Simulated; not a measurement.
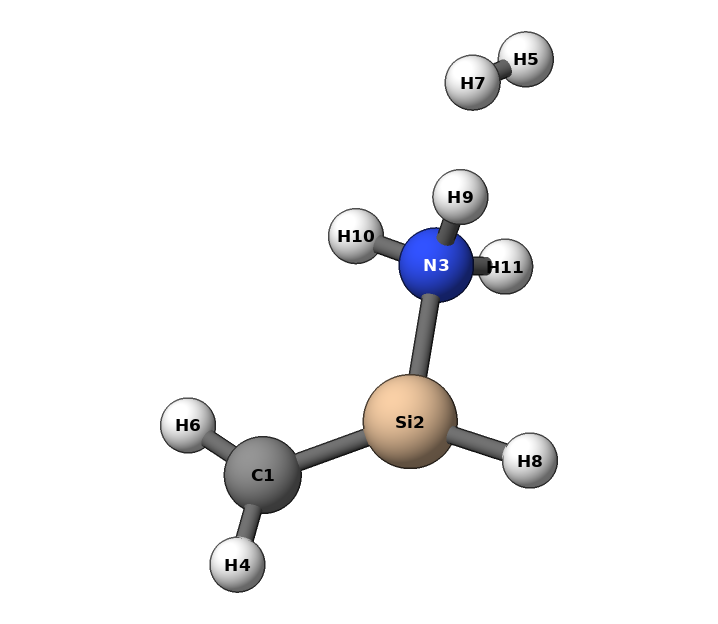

The questions are on Mulliken charges. State: charge +1, singlet. Computed geometry: PBE0-D4/def2-TZVP optimisation. No frequency run is at hand to confirm it as a minimum. Level of theory: RKS PBE0-D4/def2-TZVP.

Question: Which atom carries the highest charge (most positive or least negative)?

Answer: H10, H11 (0.33 e).

Question: And the lowest?

Answer: N3 (−0.42 e).

Give the Mulliken charges atom by atom.

| atom | value (e) |
| --- | --- |
| C1 | −0.40 |
| Si2 | 0.32 |
| N3 | −0.42 |
| H4 | 0.21 |
| H5 | 0.04 |
| H6 | 0.19 |
| H7 | 0.03 |
| H8 | 0.12 |
| H9 | 0.23 |
| H10 | 0.33 |
| H11 | 0.33 |

Mulliken values depend strongly on the basis set and can even reverse the polarity of a bond.

A run of the PBE0-D4/def2-TZVP calculation behind this (11 atoms in its input) took 42 s of wall time on 2 threads of Arm Neoverse V2. The host was shared, so the time is rough. The program was a development build.
